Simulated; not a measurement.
**Cs$_{8}$Li$_{2}$Ca$_{6}$F$_{24}$: single-point calculation**

System: Cs$_{8}$Li$_{2}$Ca$_{6}$F$_{24}$ (defect cell, 40 atoms in the cell).
Method: DFT, r2SCAN, PAW, plane waves.

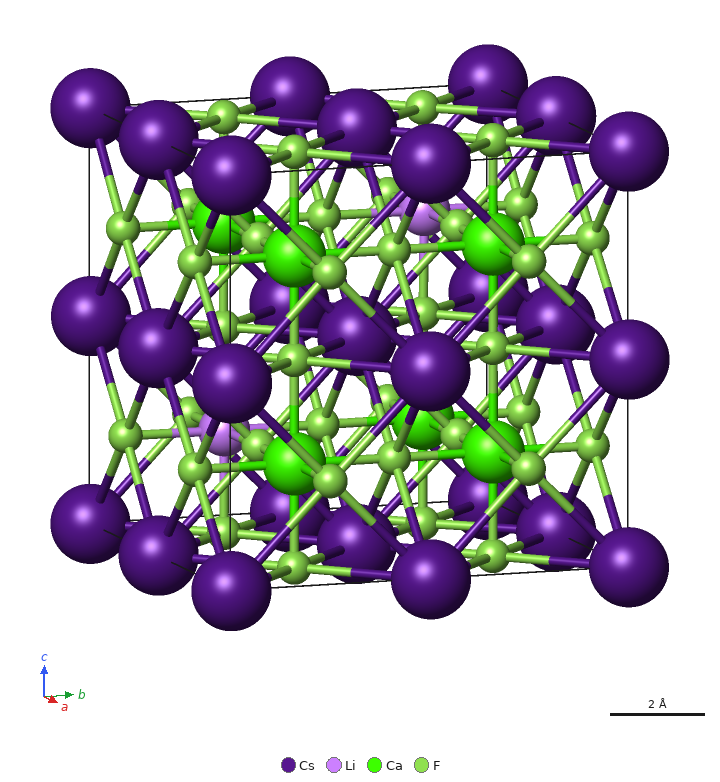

Figure 1. The structure as given in the input (ball-and-stick view of the cell of the calculation, seen slightly off an axis).

The input:
```yaml
crystal:
  lattice:
    - [8.988828, 0.000000, 0.000000]
    - [0.000000, 8.988828, 0.000000]
    - [0.000000, 0.000000, 8.988828]
  atoms:
    - { symbol: Cs, position: [0.010247, 0.999365, 0.999808] }
    - { symbol: Cs, position: [0.012156, 0.000188, 0.499854] }
    - { symbol: Cs, position: [0.012557, 0.500505, 0.999755] }
    - { symbol: Cs, position: [0.010944, 0.499607, 0.499895] }
    - { symbol: Cs, position: [0.490219, 0.000748, 0.001045] }
    - { symbol: Cs, position: [0.488288, 0.000550, 0.499682] }
    - { symbol: Cs, position: [0.487990, 0.500233, 0.999980] }
    - { symbol: Cs, position: [0.489513, 0.500663, 0.500943] }
    - { symbol: Li, position: [0.250634, 0.250674, 0.249099] }
    - { symbol: Li, position: [0.251610, 0.753858, 0.750152] }
    - { symbol: Ca, position: [0.250025, 0.248978, 0.750442] }
    - { symbol: Ca, position: [0.249958, 0.750171, 0.249913] }
    - { symbol: Ca, position: [0.749893, 0.250250, 0.250027] }
    - { symbol: Ca, position: [0.749986, 0.250045, 0.750104] }
    - { symbol: Ca, position: [0.749853, 0.750004, 0.249909] }
    - { symbol: Ca, position: [0.749557, 0.750127, 0.749815] }
    - { symbol: F, position: [0.250291, 0.250172, 0.002934] }
    - { symbol: F, position: [0.249584, 0.249154, 0.497982] }
    - { symbol: F, position: [0.249587, 0.750071, 0.997453] }
    - { symbol: F, position: [0.250389, 0.751220, 0.502239] }
    - { symbol: F, position: [0.749005, 0.250229, 0.000203] }
    - { symbol: F, position: [0.750354, 0.249524, 0.499819] }
    - { symbol: F, position: [0.750254, 0.749558, 0.999713] }
    - { symbol: F, position: [0.748770, 0.750257, 0.499970] }
    - { symbol: F, position: [0.005382, 0.250040, 0.249420] }
    - { symbol: F, position: [0.001067, 0.249840, 0.750662] }
    - { symbol: F, position: [0.000935, 0.750447, 0.250034] }
    - { symbol: F, position: [0.005027, 0.750011, 0.749041] }
    - { symbol: F, position: [0.494123, 0.250762, 0.250916] }
    - { symbol: F, position: [0.498950, 0.249061, 0.749277] }
    - { symbol: F, position: [0.498990, 0.749817, 0.248571] }
    - { symbol: F, position: [0.493775, 0.750940, 0.750628] }
    - { symbol: F, position: [0.249975, 0.002528, 0.250341] }
    - { symbol: F, position: [0.249954, 0.996296, 0.749517] }
    - { symbol: F, position: [0.249855, 0.497601, 0.248928] }
    - { symbol: F, position: [0.250259, 0.501104, 0.750939] }
    - { symbol: F, position: [0.749436, 0.000263, 0.249995] }
    - { symbol: F, position: [0.749964, 0.999826, 0.749580] }
    - { symbol: F, position: [0.749980, 0.499998, 0.249730] }
    - { symbol: F, position: [0.749203, 0.500255, 0.749731] }
  symmetry: { detect: false }
kpoints:
  mp_grid: { grid: [1, 1, 1], shift: [0.25, 0.25, 0.25] }
hamiltonian:
  xc: r2scan
scf:
  occupations: { method: fermi_dirac, width: 0.01 }
output:
  forces: true
  eigenvalues: true
  populations: true
  eigenstates: { kpoints: [[0.25, 0.25, 0.25]], e_range: [-6.0, 6.0], localisation: true }
```

Run as:
```bash
dft run in.yaml --threads 8 --pin off --max-ram 13300MiB --runs-dir r --events-out ev --progress --plain
```

Output:
```
Pseudopotentials: kind: paw
Functional definition: r2SCAN
  parameter k0 = 0.174
  parameter k1 = 0.065
  parameter a1 = 4.9479
  exchange = r2scan_x(k0 = k0, k1 = k1, a1 = a1)
  correlation = r2scan_c
Crystal: 40 atoms, lattice volume = 726.289 Å³
Basis set: ecut = 500 eV, 18349 PW (Γ), exchange–correlation on 288×288×288 points (64 copies of the dense FFT grid, shifted against one another)
Bands: 193, of which v1, the nominal top of the filled ones, is band 153 counted from 1 (152 counted from 0)
Symmetry: 1 space group operations
k-points: 1
Non-local potential: Cs, projectors of the file, l = 0: 3, l = 1: 2, l = 2: 2, l = 3: 2
Non-local potential: Li, projectors of the file, l = 0: 3, l = 1: 2, l = 2: 1
Non-local potential: Ca, projectors of the file, l = 0: 3, l = 1: 2, l = 2: 2
Non-local potential: F, projectors of the file, l = 0: 2, l = 1: 2, l = 2: 1
PAW form: soft (Blöchl's): semilocal exchange-correlation on the pseudo side does not see the compensation charge
PAW frozen core: Cs, regenerated for the run's functional (the file was generated under x = pbe(κ = 0.804, μ = 0.2195149727645171), c = pbe(β = 0.06672455060314922))
PAW frozen core: Ca, regenerated for the run's functional (the file was generated under x = pbe(κ = 0.804, μ = 0.2195149727645171), c = pbe(β = 0.06672455060314922))
PAW frozen core: F, regenerated for the run's functional (the file was generated under x = pbe(κ = 0.804, μ = 0.2195149727645171), c = pbe(β = 0.06672455060314922))
PAW one-centre angular grid: Cs, 302 points (default); XC on 160 Gauss nodes
PAW one-centre angular grid: Li, 302 points (default); XC on 327 of its mesh's 2665 points in the sphere
PAW one-centre angular grid: Ca, 302 points (default); XC on 160 Gauss nodes
PAW one-centre angular grid: F, 302 points (default); XC on 160 Gauss nodes
Initial density: superposition of atomic densities (neutral atoms: chi_scale 0, normalization atom), corrected by the library's trained network
Initial wavefunctions: pseudopotential atomic-orbital guess
Functional: x = r2scan, c = r2scan; τ floored in thin density (d = 2e-4 eV/Å³)
SCF iter   1: F=—  HF=-76326.388584 eV  |F-HF|=—  |Δ(HF+E_count)|=         —  Δρ=1.69e-2  dr2=1.97e0  dr2_τ=6.42e-1  ethr=1.77e-3  ⟨swp⟩=10.0  Hψ=1101  notcnv=0  defer=1
preconditioner: auto → LDOS  [insulator: Δε(μ)=0.084 eV  Ē_g=17.437 eV  σ=0.010 eV  W_gap=0.97  n_scr=170 (ndim 8)  ℏωp=23.5 eV  f_vac=0.029  D(μ)=6.52/eV (n_scr^D=26)  ε∞_Penn≈2.8  β→1.0]
SCF iter   2: F=—  HF=-76327.052217 eV  |F-HF|=—  |Δ(HF+E_count)|=   6.64e-1  Δρ=2.21e-2  dr2=1.30e0  dr2_τ=8.88e-2  ethr=6.45e-4  ⟨swp⟩=3.0  Hψ=382  notcnv=0  defer=31
SCF iter   3: F=—  HF=-76326.975976 eV  |F-HF|=—  |Δ(HF+E_count)|=   7.62e-2  Δρ=9.76e-3  dr2=6.34e-1  dr2_τ=1.82e-2  ethr=4.24e-4  ⟨swp⟩=4.0  Hψ=245  notcnv=0  defer=31
SCF iter   4: F=—  HF=-76326.885920 eV  |F-HF|=—  |Δ(HF+E_count)|=   9.01e-2  Δρ=5.30e-3  dr2=2.57e-1  dr2_τ=6.51e-3  ethr=2.07e-4  ⟨swp⟩=3.0  Hψ=230  notcnv=0  defer=32
SCF iter   5: F=—  HF=-76326.860819 eV  |F-HF|=—  |Δ(HF+E_count)|=   2.51e-2  Δρ=4.03e-3  dr2=1.01e-1  dr2_τ=4.54e-3  ethr=8.41e-5  ⟨swp⟩=4.0  Hψ=245  notcnv=0  defer=32
SCF iter   6: F=—  HF=-76326.857585 eV  |F-HF|=—  |Δ(HF+E_count)|=   3.23e-3  Δρ=2.41e-3  dr2=5.10e-2  dr2_τ=2.51e-3  ethr=3.29e-5  ⟨swp⟩=4.0  Hψ=173  notcnv=0  defer=32
SCF iter   7: F=—  HF=-76326.855651 eV  |F-HF|=—  |Δ(HF+E_count)|=   1.93e-3  Δρ=2.02e-3  dr2=4.02e-2  dr2_τ=7.29e-4  ethr=1.67e-5  ⟨swp⟩=1.0  Hψ=161  notcnv=0  defer=32
SCF iter   8: F=—  HF=-76326.851319 eV  |F-HF|=—  |Δ(HF+E_count)|=   4.33e-3  Δρ=1.31e-3  dr2=8.96e-3  dr2_τ=2.20e-4  ethr=1.31e-5  ⟨swp⟩=2.0  Hψ=168  notcnv=0  defer=32
SCF iter   9: F=—  HF=-76326.852061 eV  |F-HF|=—  |Δ(HF+E_count)|=   7.42e-4  Δρ=1.65e-3  dr2=2.82e-2  dr2_τ=7.33e-4  ethr=2.93e-6  ⟨swp⟩=2.0  Hψ=229  notcnv=0  defer=32  recentre
SCF iter  10: F=—  HF=-76326.850799 eV  |F-HF|=—  |Δ(HF+E_count)|=   1.26e-3  Δρ=6.23e-4  dr2=3.44e-3  dr2_τ=1.08e-4  ethr=2.93e-6  ⟨swp⟩=2.0  Hψ=165  notcnv=0  defer=32
SCF iter  11: F=—  HF=-76326.851119 eV  |F-HF|=—  |Δ(HF+E_count)|=   3.20e-4  Δρ=8.77e-4  dr2=9.53e-3  dr2_τ=1.98e-4  ethr=1.12e-6  ⟨swp⟩=1.0  Hψ=161  notcnv=0  defer=32  recentre
SCF iter  12: F=—  HF=-76326.850622 eV  |F-HF|=—  |Δ(HF+E_count)|=   4.97e-4  Δρ=4.46e-4  dr2=1.91e-3  dr2_τ=3.55e-5  ethr=1.12e-6  ⟨swp⟩=1.0  Hψ=161  notcnv=0  defer=32
SCF iter  13: F=—  HF=-76326.850521 eV  |F-HF|=—  |Δ(HF+E_count)|=   1.01e-4  Δρ=1.62e-4  dr2=2.94e-4  dr2_τ=5.84e-6  ethr=6.24e-7  ⟨swp⟩=1.0  Hψ=161  notcnv=0  defer=32
SCF iter  14: F=—  HF=-76326.850525 eV  |F-HF|=—  |Δ(HF+E_count)|=   3.83e-6  Δρ=1.07e-4  dr2=8.71e-5  dr2_τ=2.46e-6  ethr=9.61e-8  ⟨swp⟩=1.0  Hψ=161  notcnv=0  defer=32
SCF iter  15: F=—  HF=-76326.851220 eV  |F-HF|=—  |Δ(HF+E_count)|=   6.95e-4  Δρ=7.89e-5  dr2=5.47e-5  dr2_τ=1.26e-6  ethr=2.85e-8  ⟨swp⟩=1.0  Hψ=193  notcnv=0  defer=32
SCF iter  16: F=—  HF=-76326.851215 eV  |F-HF|=—  |Δ(HF+E_count)|=   5.22e-6  Δρ=5.30e-5  dr2=2.06e-5  dr2_τ=6.35e-7  ethr=1.79e-8  ⟨swp⟩=1.0  Hψ=161  notcnv=0  defer=32
SCF iter  17: F=—  HF=-76326.851213 eV  |F-HF|=—  |Δ(HF+E_count)|=   1.90e-6  Δρ=2.97e-5  dr2=7.96e-6  dr2_τ=2.18e-7  ethr=6.72e-9  ⟨swp⟩=1.0  Hψ=161  notcnv=0  defer=32
SCF iter  18: F=—  HF=-76326.851213 eV  |F-HF|=—  |Δ(HF+E_count)|=   2.45e-7  Δρ=2.25e-5  dr2=4.49e-6  dr2_τ=9.26e-8  ethr=2.60e-9  ⟨swp⟩=1.0  Hψ=161  notcnv=0  defer=32
SCF iter  19: F=—  HF=-76326.851212 eV  |F-HF|=—  |Δ(HF+E_count)|=   2.36e-7  Δρ=1.87e-5  dr2=3.17e-6  dr2_τ=6.12e-8  ethr=1.47e-9  ⟨swp⟩=1.0  Hψ=161  notcnv=0  defer=32
SCF iter  20: F=—  HF=-76326.851212 eV  |F-HF|=—  |Δ(HF+E_count)|=   1.78e-7  Δρ=1.47e-5  dr2=1.49e-6  dr2_τ=3.95e-8  ethr=1.04e-9  ⟨swp⟩=1.0  Hψ=161  notcnv=0  defer=32
SCF iter  21: F=—  HF=-76326.851212 eV  |F-HF|=—  |Δ(HF+E_count)|=   1.92e-7  Δρ=9.77e-6  dr2=5.29e-7  dr2_τ=1.54e-8  ethr=4.87e-10  ⟨swp⟩=1.0  Hψ=161  notcnv=0  defer=32
SCF iter  22: F=—  HF=-76326.851212 eV  |F-HF|=—  |Δ(HF+E_count)|=   6.14e-8  Δρ=6.06e-6  dr2=2.54e-7  dr2_τ=6.93e-9  ethr=1.73e-10  ⟨swp⟩=1.0  Hψ=161  notcnv=0  defer=32
SCF iter  23: F=—  HF=-76326.851212 eV  |F-HF|=—  |Δ(HF+E_count)|=   2.02e-8  Δρ=3.90e-6  dr2=1.39e-7  dr2_τ=3.27e-9  ethr=8.29e-11  ⟨swp⟩=1.0  Hψ=161  notcnv=0  defer=32
SCF iter  24: F=-76326.851212 eV  HF=-76326.851212 eV  |F-HF|=6.15e-8  |Δ(HF+E_count)|=   1.93e-8  Δρ=3.13e-6  dr2=7.01e-8  dr2_τ=1.92e-9  ethr=3.27e-11  ⟨swp⟩=15.0  Hψ=957  notcnv=0
SCF 1 converged in 24 iterations: F = -76326.851212 eV  dr2 = 7.01e-8
  greatest PAW one-centre occupation: 0.999 electrons in one spin orbital (limit 2), on the Li atom at site 8 (counted from 0), in its partial waves of l = 0
```

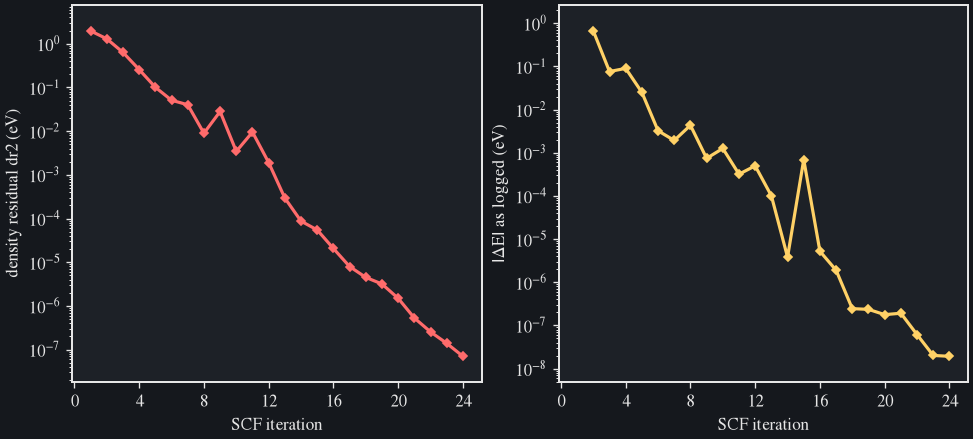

Figure 2. Convergence of the self-consistent field: density residual dr2 and size of the energy change against the SCF iteration. The residual falls unevenly and jumps up by a factor of two or more 2 times on the way down.

```
NSCF: frozen V_eff on 1 k-points
SCF converged after 24 iterations
Free energy (F): -76326.851212 eV
Harris-Foulkes:  -76326.851212 eV  (|F-HF|=6.15e-8)
Internal energy: -76326.813096 eV  (E = F + TS)
E sigma→0 (E₀):  -76326.832154 eV
Entropy (-TS):   -0.038115 eV (-0.953 meV/atom)
Fermi energy:    1.599008 eV
--- Per-component energies (eV) ---
  E_band       = -2274.397397
  E_kinetic    = 7856.807165
  E_local      = -21794.355710  (includes V_loc(G=0)·N_el)
  E_nonlocal   = 2292.643779
  E_hartree    = 8183.293793
  E_xc         = -4064.538369
  E_vxc        = -5118.615927  (∫ρ·V_xc dr)
  E_paw        = -50838.548073  (= ΣΔE_a)
  E_vpaw       = -2213.797614  (= ΣTr[D̂ρ^β])
  E_aug_tail   = 0.024189  (compensation charges beyond the density's cutoff)
  E_vtau       = 336.314813  (kinetic-family band-sum trace: ∫τ·v_τ [+ j·A + Jᵃ·Aᵃ] dr)
  E_ewald      = -17960.461515
  E_core_change = -1.678354  (= ΣΔE_core)
  E_smearing   = -0.038115  (= −TS)
  E_closure    = 0.000000  (closes the sum)
  Σ components = -76326.851212   (vs F -76326.851212, Δ=0.00e0)
--- Forces (eV/Å), atoms counted from 1 ---
  atom   1  Cs    -0.03557268     0.00693955     0.00066124
  atom   2  Cs    -0.04155991    -0.00416718    -0.00530876
  atom   3  Cs    -0.04270188    -0.00726938    -0.00686137
  atom   4  Cs    -0.03476446     0.00438485     0.00160048
  atom   5  Cs     0.02608121    -0.00416900    -0.00744450
  atom   6  Cs     0.03367908    -0.00074921     0.00007300
  atom   7  Cs     0.03354730     0.00127371    -0.00165788
  atom   8  Cs     0.02599804    -0.00406066    -0.00732892
  atom   9  Li    -0.00215125    -0.00170779    -0.00131820
  atom  10  Li    -0.00016202     0.00388856     0.00030272
  atom  11  Ca     0.00081424    -0.00584189    -0.00287944
  atom  12  Ca     0.00469804    -0.00404107    -0.00407727
  atom  13  Ca    -0.00153468     0.00042898     0.00041647
  atom  14  Ca     0.00084307    -0.00150222    -0.00783023
  atom  15  Ca     0.00592103     0.00087013    -0.00122736
  atom  16  Ca    -0.00414334    -0.00320775     0.00008253
  atom  17  F      0.00186512     0.00435683     0.07395375
  atom  18  F      0.00175295    -0.00107060    -0.07156114
  atom  19  F      0.00361222    -0.00295349    -0.07584993
  atom  20  F      0.00232230     0.00121331     0.07352553
  atom  21  F      0.00374423     0.00421755     0.00135079
  atom  22  F      0.00318086     0.00210210     0.00221003
  atom  23  F      0.00249629     0.00069122    -0.00662788
  atom  24  F      0.00401933     0.00312579     0.00523935
  atom  25  F      0.06863068     0.00008874     0.00129299
  atom  26  F     -0.01054115    -0.00121482    -0.00250157
  atom  27  F     -0.00413495    -0.00447111     0.00311058
  atom  28  F      0.06870636     0.00205884     0.00449146
  atom  29  F     -0.06777193    -0.00185949    -0.00507564
  atom  30  F      0.00728588     0.00546835     0.00810836
  atom  31  F     -0.00459014     0.00194558     0.01369852
  atom  32  F     -0.06788026    -0.00056639    -0.00199273
  atom  33  F      0.00357439     0.07491108     0.00518572
  atom  34  F      0.00145735    -0.07408835     0.00024804
  atom  35  F      0.00088626    -0.06996247     0.00351121
  atom  36  F      0.00238736     0.07260706     0.00242419
  atom  37  F      0.00181032     0.00527912     0.00280470
  atom  38  F      0.00345651     0.00385323     0.00095779
  atom  39  F      0.00393655    -0.00648411    -0.00032429
  atom  40  F      0.00256089    -0.00109903     0.00536411
  max |Σ_I F_I| component: 1.76e-3 eV/Å
--- Band table (eV) ---
  k-point 0: bands = ["-40.8110", "-40.8098", "-35.3873", "-35.3851", "-35.3044", "-35.3035", "-35.2529", "-35.2463", "-19.1253", "-19.1220", "-19.0130", "-19.0109", "-19.0102", "-18.9986", "-18.8812", "-18.8672", "-18.8148", "-18.8140", "-18.7763", "-18.7622", "-18.7474", "-18.7438", "-18.7366", "-18.7121", "-18.7091", "-18.7041", "-18.6184", "-18.5773", "-18.5630", "-18.5235", "-18.5220", "-18.5142", "-15.9380", "-15.9334", "-15.9322", "-15.9276", "-15.9015", "-15.8976", "-15.8901", "-15.8859",
      "-15.4874", "-15.4865", "-15.4331", "-15.4310", "-15.4283", "-15.4276", "-15.3220", "-15.3204", "-15.3158", "-15.3148", "-15.2752", "-15.2743", "-15.0403", "-15.0375", "-14.9902", "-14.9886", "-14.9854", "-14.9848", "-2.9309", "-2.9160", "-2.8078", "-2.8017", "-2.7718", "-2.7599", "-2.7594", "-2.7075", "-2.6793", "-2.6782", "-2.6565", "-2.5854", "-2.5685", "-2.5369", "-2.5174", "-2.4990", "-2.4655", "-2.4267", "-2.4120", "-2.3846", "-2.3617", "-2.3600",
      "-2.3558", "-2.3303", "0.0360", "0.0885", "0.1807", "0.1962", "0.2662", "0.3125", "0.3284", "0.4128", "0.4723", "0.4809", "0.5182", "0.5814", "0.5866", "0.6042", "0.6520", "0.6659", "0.6718", "0.7172", "0.7534", "0.7832", "0.7910", "0.8017", "0.8141", "0.8270", "0.8364", "0.9007", "0.9438", "0.9452", "0.9510", "0.9827", "0.9994", "1.0198", "1.0212", "1.0352", "1.0638", "1.0889", "1.0897", "1.1017",
      "1.1099", "1.1408", "1.1708", "1.1730", "1.1921", "1.1953", "1.2011", "1.2077", "1.2178", "1.2378", "1.2614", "1.2647", "1.2959", "1.3196", "1.3231", "1.3528", "1.3618", "1.3717", "1.3942", "1.4018", "1.4104", "1.4178", "1.4417", "1.4639", "1.4672", "1.5052", "1.5068", "1.5287", "1.5383", "1.5501", "1.5685", "1.5831", "1.5857", "1.6016", "10.4696", "11.0752", "11.1095", "11.2460", "11.2550", "11.2722",
      "11.2999", "11.4071", "11.4222", "11.4281", "11.4661", "11.4674", "11.4859", "11.5053", "11.5598", "11.5654", "11.5719", "11.6698", "11.6806", "11.6874", "11.7067", "11.7127", "11.7388", "11.7633", "11.7715", "11.8195", "11.8500", "11.8524", "11.9042", "11.9370", "12.1355", "12.2929", "12.3283", "12.3467", "12.4819", "12.5050", "12.5721", "12.6248", "12.7263"]
--- Löwdin populations: 40 sites ---
  site symbol       q [e]
     0     Cs      8.0910
     1     Cs      8.0828
     2     Cs      8.0830
     3     Cs      8.0913
     4     Cs      8.0908
     5     Cs      8.0826
     6     Cs      8.0829
     7     Cs      8.0912
     8     Li      2.2320
     9     Li      2.2319
    10     Ca      8.2437
    11     Ca      8.2437
    12     Ca      8.2375
    13     Ca      8.2375
    14     Ca      8.2376
    15     Ca      8.2375
    16      F      7.6911
    17      F      7.6892
    18      F      7.6900
    19      F      7.6907
    20      F      7.7726
    21      F      7.7723
    22      F      7.7721
    23      F      7.7725
    24      F      7.6661
    25      F      7.7765
    26      F      7.7764
    27      F      7.6652
    28      F      7.6677
    29      F      7.7760
    30      F      7.7761
    31      F      7.6687
    32      F      7.6893
    33      F      7.6941
    34      F      7.6912
    35      F      7.6867
    36      F      7.7725
    37      F      7.7719
    38      F      7.7722
    39      F      7.7729
  spilling = 0.006303 (of n_electrons = 306.000000)
```

Results in brief:

```json
{"quantity": "outcome", "value": "converged"}
{"quantity": "electrons treated", "value": "306"}
{"quantity": "free energy", "value": "−76326.8512 eV"}
{"quantity": "Fermi energy", "value": "1.599 eV"}
{"quantity": "largest force (length of the vector)", "value": "0.076 eV/Å"}
{"quantity": "hardware", "value": "8 threads of Arm Neoverse-N1, 14 GiB of memory available, shared host"}
{"quantity": "wall time", "value": "63 s (CPU time 7.8 min)"}
{"quantity": "peak memory", "value": "2.4 GiB"}
```

The k-point mesh is coarse for a cell of this size, so the results may not be converged.
